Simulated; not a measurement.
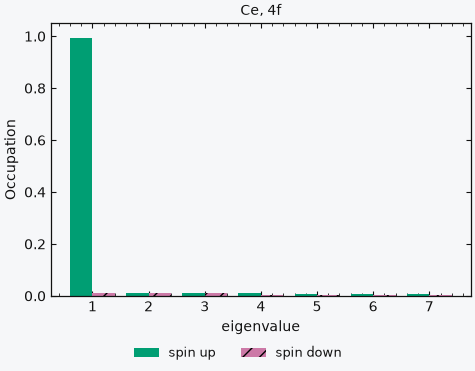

Eigenvalues of the local occupation matrix of the f shell (Löwdin-orthogonalised atomic projectors).

Structure: CeSn₃, space group Pm-3m (No. 221), 4 atoms in the cell, AuCu3 type.

Method: DFT PBE+U, scalar-relativistic, plane waves, PAW, Ueff = 5 eV on Ce f, spin-polarised, 6×6×6 k mesh, Gaussian smearing of 0.05 eV.

**How many states of the shell are filled, counting eigenvalues over 0.6?**

Counting eigenvalues over 0.6 as filled, Ce has 1 filled f state (f¹), 1 up and 0 down; the eigenvalues sum to 1.1.

The run may have settled in a state above the lowest, so this need not be the ground state.

Timing: the PBE+U single point behind this (4 atoms in its input) needed 5.4 s (wall time) on 4 threads of Arm Neoverse V1, with a peak memory of 0.56 GiB. The host was shared, so the time is rough. The program was a development build.
